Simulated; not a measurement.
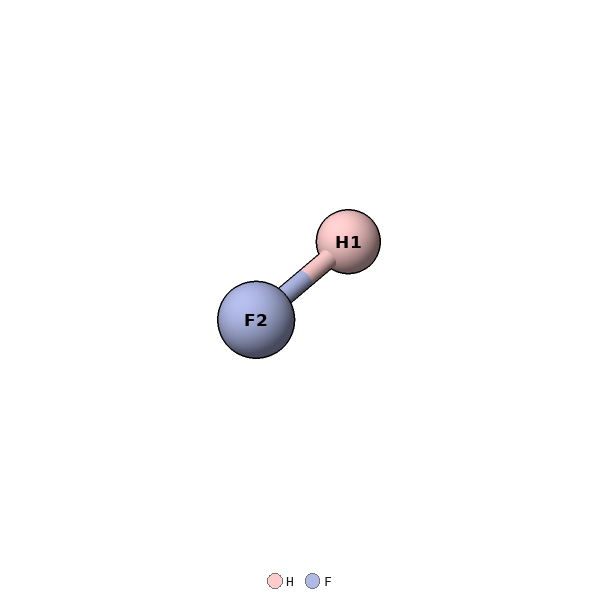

Sticks follow a distance rule. Harmonic vibrations computed with RKS PBE0-D4/def2-TZVP at a stationary point of the same level.

Question: How many imaginary frequencies does it have?

Answer: A minimum: no imaginary frequency, and the lowest mode lies at 4154 cm⁻¹.

Question: How many vibrational modes are there, and where do they lie?

Answer: 1 modes: 4154 cm⁻¹.

Cost: the PBE0-D4/def2-TZVP vibrational analysis behind this (2 atoms in its input) took 0.75 s of wall time on 8 threads of Intel Xeon at 2.6 GHz. The host was shared, and the program was a development build.
